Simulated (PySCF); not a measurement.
## A study: CH8OSSi, SMILES `CS.[SiH3]O`

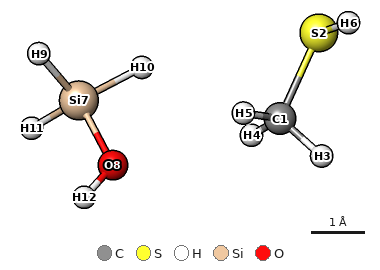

The molecule, with its atoms numbered as below.

Cartesian coordinates (Å):

```
C1       1.5141   -0.9842   -0.0858
S2       2.5439    0.5165   -0.0226
H3       2.1106   -1.8198   -0.4392
H4       0.7057   -0.7785   -0.7794
H5       1.1028   -1.1852    0.8980
H6       3.4130    0.0564    0.8776
Si7     -2.3284    0.5705   -0.0071
O8      -1.8505   -0.9874    0.0131
H9      -2.5715    1.0363    1.3589
H10     -1.1858    1.2111   -0.6348
H11     -3.5593    0.7078   -0.7871
H12     -2.4007   -1.6753    0.3774
```

### 1. Bonding charge

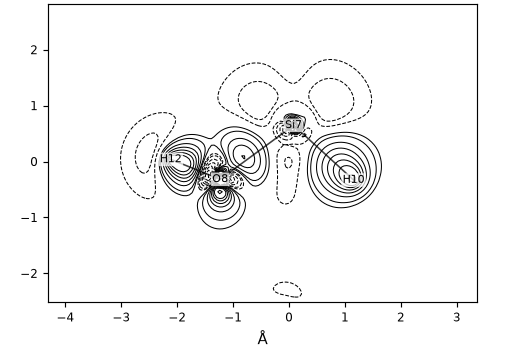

Deformation density (molecule less spherical, spin-averaged free atoms) in the plane of Si7, O8, H10 and H12; contours at ±0.05 to ±0.8 e/Å³; solid lines: gain, dashed lines: loss.

Level of theory: BP86/def2-TZVP (PySCF), at an unrelaxed start geometry of a pair search.

How much density has each bond in this plane gained at its critical point, relative to the free atoms?

Answer. O8–H12: +0.76 e/Å³ at the bond critical point (bond length 0.95 Å, Mayer order 0.9). Si7–H10: +0.24 e/Å³ at the bond critical point (bond length 1.45 Å, Mayer order 0.9). Si7–O8: +0.10 e/Å³ at the bond critical point (bond length 1.63 Å, Mayer order 1.2); up to 0.6 Å beside the axis the gain reaches +0.39 e/Å³. In all, 2.6 electrons gather in the regions of gain relative to the promolecule. A small or negative value marks a very polar bond, one between electron-rich atoms, whose free-atom densities already overlap strongly, a long bond to a heavier atom, or a closed-shell contact such as a hydrogen bond.

### 2. Local ionisation energy

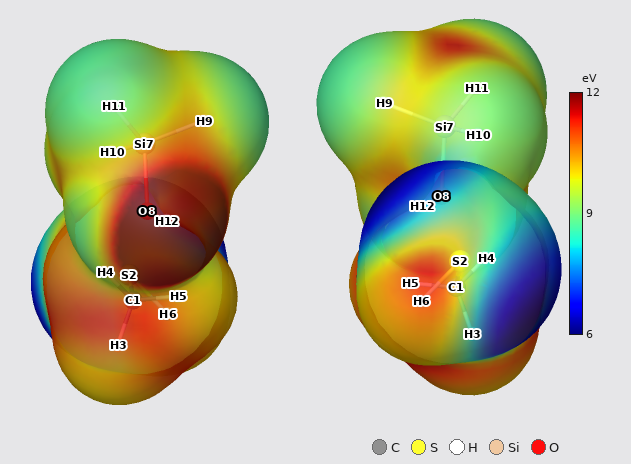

Average local ionisation energy on the surface of electron density 0.001 a.u. (back view left, front view right).

Where are the most loosely bound electrons on this surface?

Answer. The lowest value is 6.1 eV, 2.3 Å from S2. Further minima include 8.7 eV, 1.5 Å from H11; 9.0 eV, off the O8–H12 bond (1.9 to 2.1 Å from its atoms); 9.1 eV, near O8 (1.90 Å), H5 (2.06 Å) and H12 (2.11 Å). For comparison, the highest occupied orbital lies at −5.4 eV.

What volume does the surface enclose, and what is the dipole moment?

Answer. About 144 Å³; the dipole moment is 2.8 D.

### 3. Excited states

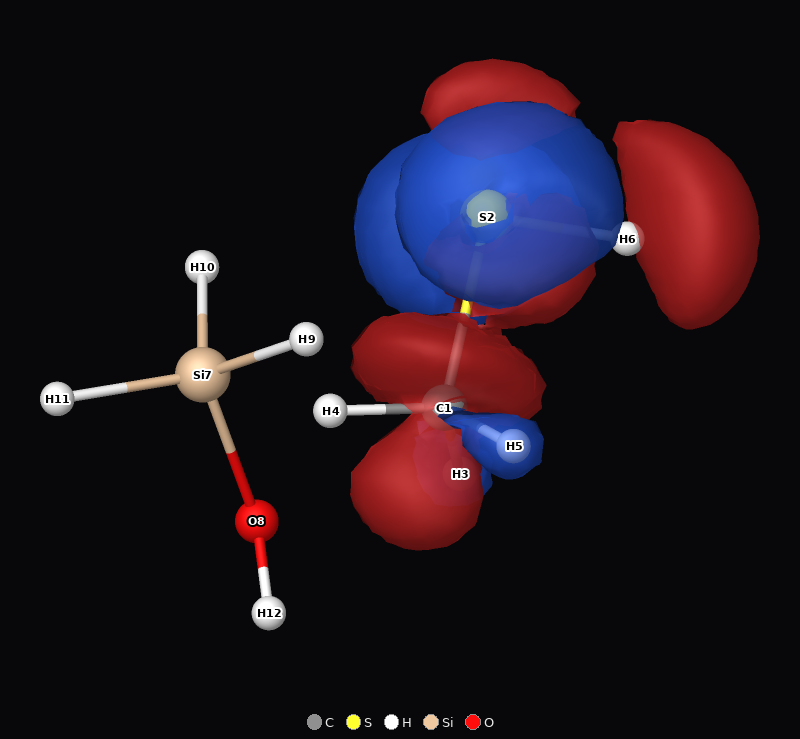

Unrelaxed difference density of S₂ less the ground state (TDA singlet states), ±0.03 e/Å³; red: gain, blue: loss.

Method: ωB97X/def2-SVP; geometry: an unrelaxed start of a pair search; program: PySCF. Without diffuse functions Rydberg states are missing, so the states' numbers hold for this basis only.

How does the charge move on excitation?

Answer. 0.72 e is displaced in all, of which about 0.4 e passes between atoms: S2 (0.41 e) loses electrons and H6 (0.20 e) and C1 (0.16 e) gain them. The state: 7.56 eV (164 nm), f = 0.000 (dark); the leading pair carries 100 %; hole on S2 (84 %) and C1 (6 %), electron on S2 (42 %), H6 (24 %) and C1 (23 %); their centroids lie 0.7 Å apart.

The PySCF runs shown took 29 s and 4.4 min on 1 thread of Arm Neoverse V2 (shared host).
